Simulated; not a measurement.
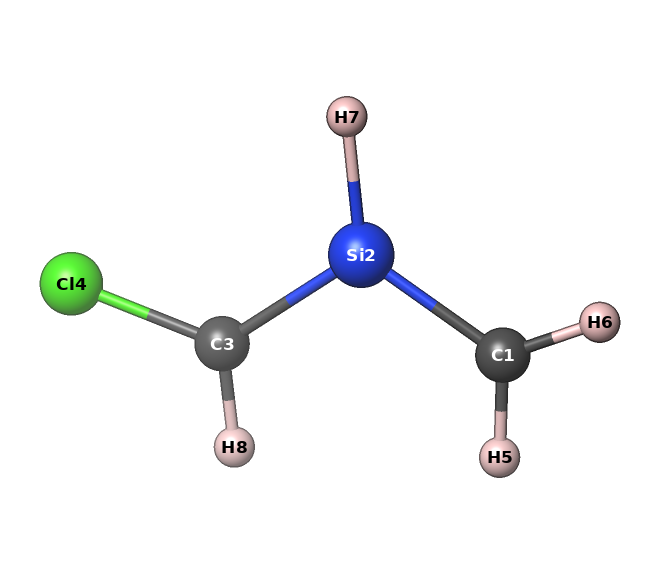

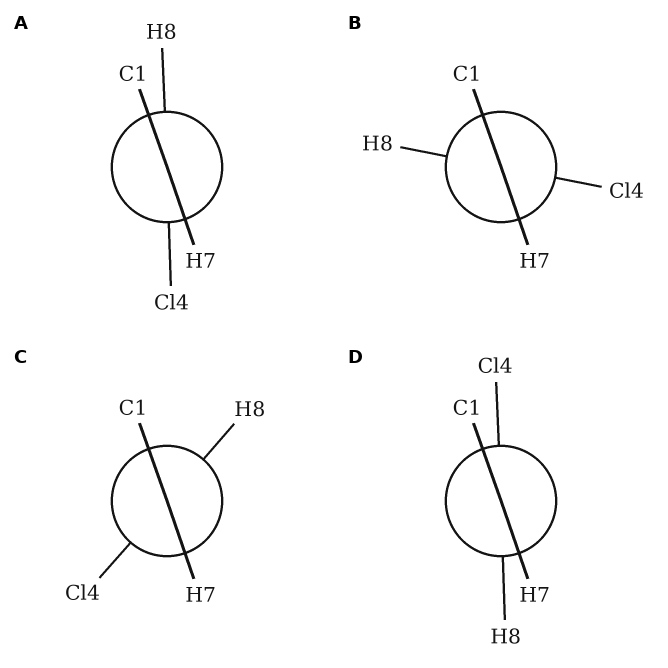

Depth is shown by fading: the farther an atom, the more it takes the colour of the background. Bonds that would overlap in a projection are set slightly apart. State: charge +1, singlet. The computed structure is the end point of a PBE-D4/def2-SVP optimisation. No frequency run is at hand to confirm it as a minimum.

Which Newman projection shows the view along Si2–C3, with Si2 in front?

Answer. A. The torsion angle C1–Si2–C3–Cl4 is −179°, antiperiplanar (anti).

Run time: the run behind this (8 atoms in its input) took 12 s of wall time on 2 threads of AMD EPYC 9B45. The host was shared, so the time is rough. The program was a development build.
